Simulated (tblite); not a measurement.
# CH5FGeSe (SMILES [CH3][GeH]([F])[SeH]): IPEA1-xTB

Aim: the vertical singlet–triplet gap of CH5FGeSe at IPEA1-xTB, from 2 runs. 

Program for the calculation: tblite 0.8.0.

31 further runs of the same task are left out: 31 set aside as unsound or not needed.

## (1) The molecule

The species is CH5FGeSe (9 atoms), meant as a singlet with charge 0. SMILES: `[CH3][GeH]([F])[SeH]`. Geometry: relaxed at PBE0-D4/def2-TZVP. This is one conformer, not always the lowest.

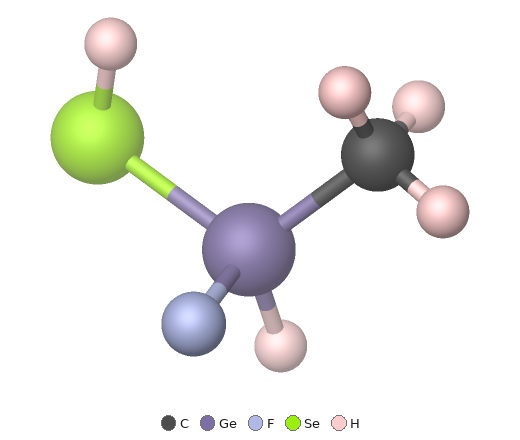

The structure, seen from a chosen angle (carbon dark grey, germanium purple, fluorine light blue, selenium green, hydrogen pink).

## (2) Energy and forces at IPEA1-xTB

The input, calc.py:

```python
"""IPEA1-xTB energy and gradient"""
import json
import numpy as np
from tblite.interface import Calculator

symbols = ["C", "Ge", "F", "Se", "H", "H", "H", "H", "H"]
numbers = np.array([6, 32, 9, 34, 1, 1, 1, 1, 1])
positions = np.array([  # bohr
    [0.049889, 1.179756, -1.998952],
    [0.704112, -1.377043, 0.531580],
    [3.600306, -0.555957, 1.884057],
    [-2.370095, -1.505356, 3.709154],
    [-1.721918, 0.777433, -2.970083],
    [-0.075211, 3.027152, -1.095285],
    [1.594173, 1.203000, -3.363901],
    [1.041239, -4.092202, -0.434637],
    [-2.655632, 1.255723, 3.705375],
])

xtb = Calculator("IPEA1-xTB", numbers, positions, charge=0, uhf=0)
xtb.set("verbosity", 0)
xtb.set("accuracy", 0.1)
xtb.add("spin-polarization", 1.0)
sp = xtb.singlepoint()

print(f"E(total): {sp.get('energy') * 627.5095:.8f} kcal/mol")
eps = np.atleast_2d(sp.get("orbital-energies")) * 27.211386
occ = np.atleast_2d(sp.get("orbital-occupations"))
filled = occ.sum(axis=0) if eps.shape[0] == 1 else occ[0]
homo = np.nonzero(filled > 0.5)[0].max()
print(f"HOMO {eps[0, homo]:.4f} eV")
if homo + 1 < eps.shape[1]:
    print(f"LUMO {eps[0, homo + 1]:.4f} eV, gap {eps[0, homo + 1] - eps[0, homo]:.4f} eV")
mu = sp.get("dipole") * 2.541746
print(f"Dipole moment: {np.linalg.norm(mu):.4f} D, components " + " ".join(f"{c:.4f}" for c in mu))
q = sp.get("charges")
g = sp.get("gradient")
print("atom     charge      dE/dx        dE/dy        dE/dz   (Eh/bohr)")
for i, s in enumerate(symbols):
    print(f"{s:<2}{i + 1:<3} {q[i]:9.4f} {g[i, 0]:12.7f} {g[i, 1]:12.7f} {g[i, 2]:12.7f}")
print(f"gradient norm {np.linalg.norm(g):.6f} Eh/bohr")
out = {k: np.asarray(sp.get(k)).tolist() for k in ("energy", "gradient", "charges", "dipole", "orbital-energies", "orbital-occupations")}
out.update(symbols=symbols, positions=(positions * 0.529177210903).tolist())
json.dump(out, open("results.json", "w"))
```

Started as:

```
python calc.py
```

Standard output:

```text
E(total): -10329.54151212 kcal/mol
HOMO -12.1789 eV
LUMO -6.3595 eV, gap 5.8194 eV
Dipole moment: 4.4181 D, components -2.8665 1.8915 -2.7794
atom     charge      dE/dx        dE/dy        dE/dz   (Eh/bohr)
C 1     -0.0445   -0.0057147    0.0065362   -0.0025373
Ge2     -0.0718    0.0265918    0.0298632   -0.0033087
F 3     -0.2387   -0.0072289   -0.0025718   -0.0054598
Se4      0.0136   -0.0144765   -0.0196666    0.0128118
H 5      0.0723    0.0056930   -0.0001557    0.0043637
H 6      0.0718    0.0006653   -0.0077470   -0.0029542
H 7      0.0679   -0.0024449   -0.0031835    0.0052689
H 8      0.0096    0.0003110   -0.0222443   -0.0092651
H 9      0.1198   -0.0033961    0.0191694    0.0010807
gradient norm 0.060550 Eh/bohr
```

It took 0.35 s on 1 thread of Intel Xeon at 2.50GHz (Skylake/Cascade Lake), shared host.

## (3) The triplet at the same level

The input, calc.py:

```python
# IPEA1-xTB energy and gradient with ASE
import json
import numpy as np
from ase import Atoms
from ase.units import Bohr
from tblite.ase import TBLite
from ase.units import Debye

system = Atoms(["C", "Ge", "F", "Se", "H", "H", "H", "H", "H"], positions=Bohr * np.array([
    [0.049889, 1.179756, -1.998952],
    [0.704112, -1.377043, 0.531580],
    [3.600306, -0.555957, 1.884057],
    [-2.370095, -1.505356, 3.709154],
    [-1.721918, 0.777433, -2.970083],
    [-0.075211, 3.027152, -1.095285],
    [1.594173, 1.203000, -3.363901],
    [1.041239, -4.092202, -0.434637],
    [-2.655632, 1.255723, 3.705375],
]))
start = system.get_positions()

system.calc = TBLite(
    method="IPEA1-xTB",
    multiplicity=3,
    accuracy=0.1,
    spin_polarization=1.0,
)
print(f"Energy: {system.get_potential_energy():.6f} eV")
print(f"Dipole: {np.linalg.norm(system.get_dipole_moment()) / Debye:.4f} D")
for a, q in zip(system, system.get_charges()):
    print(f"{a.symbol}{a.index + 1} {q:+.4f}")
print("Forces (eV/angstrom):")
for a, F in zip(system, system.get_forces()):
    print(f"{a.symbol:<2} {F[0]:11.6f} {F[1]:11.6f} {F[2]:11.6f}")
json.dump(dict(energy=system.get_potential_energy(), forces=system.get_forces().tolist(), dipole=system.get_dipole_moment().tolist(), charges=system.get_charges().tolist(),
               symbols=system.get_chemical_symbols(), start=start.tolist(), final=system.positions.tolist()), open("results.json", "w"))
```

Started as:

```
python calc.py
```

Standard output:

```text
------------------------------------------------------------
  cycle        total energy    energy error   density error
------------------------------------------------------------
      1     -16.06612661543  -1.6182088E+01   3.3158006E-01
      2     -15.97787755241   8.8249063E-02   2.4642958E-01
      3     -15.91943281567   5.8444737E-02   2.4123643E-01
      4     -16.20292361566  -2.8349080E-01   1.1659364E-01
      5     -16.23702389831  -3.4100283E-02   9.0926644E-02
      6     -16.24189957068  -4.8756724E-03   7.5441459E-02
      7     -16.25165481230  -9.7552416E-03   3.7497511E-02
      8     -16.25367116404  -2.0163517E-03   1.9373181E-02
      9     -16.25512805391  -1.4568899E-03   6.5076452E-03
     10     -16.25501886037   1.0919354E-04   7.7855527E-03
     11     -16.25519531835  -1.7645797E-04   1.1134251E-03
     12     -16.25519649742  -1.1790722E-06   4.3424266E-04
     13     -16.25519706501  -5.6758484E-07   1.0485866E-04
     14     -16.25519707689  -1.1884833E-08   2.9639345E-05
     15     -16.25519708022  -3.3256917E-09   8.7948838E-06
     16     -16.25519708054  -3.2116176E-10   3.9230459E-06
     17     -16.25519708055  -1.4377832E-11   1.2051445E-06
------------------------------------------------------------

 total:                                   0.034 sec
Energy: -442.326443 eV
Dipole: 4.1849 D
C1 -0.0495
Ge2 -0.0814
F3 -0.2345
Se4 +0.1434
H5 +0.0508
H6 +0.0518
H7 +0.0469
H8 -0.0168
H9 +0.0892
Forces (eV/angstrom):
C     0.136794    0.539291   -1.187556
Ge   -1.146894   -1.565002    0.644861
F     1.828968    0.566438    0.500550
Se   -1.396309   -0.930527    1.052691
H    -0.313253    0.071972   -0.292102
H    -0.049518    0.437323    0.104752
H     0.112537    0.245929   -0.393738
H     0.064791    0.416788    0.021221
H     0.762883    0.217788   -0.450680
```

Run time: 0.39 s. Hardware: 1 thread of Intel Xeon at 2.50GHz (Skylake/Cascade Lake), shared host.

## (4) Summary of results

At IPEA1-xTB:

```
                                        quantity         value
                           singlet: total energy  -16.46117 Eh
                          singlet: dipole moment        4.42 D
                            singlet: HOMO energy     -12.18 eV
                            singlet: LUMO energy      -6.36 eV
                          singlet: HOMO–LUMO gap       5.82 eV
               singlet: largest force on an atom    2.063 eV/Å
                           triplet: total energy  -16.25520 Eh
                          triplet: dipole moment        4.18 D
               triplet: largest force on an atom    2.045 eV/Å
vertical energy of the triplet above the singlet      5.605 eV
```

What this shows: At this shape the triplet lies 5.60 eV (129 kcal/mol) above the singlet. The largest force (singlet) is 2.06 eV/Å: the shape isn't a stationary point for this species at this level. Mulliken charges (singlet) run from -0.24 on F3 to +0.12 on H9. Mulliken charges (triplet) run from -0.23 on F3 to +0.14 on Se4.
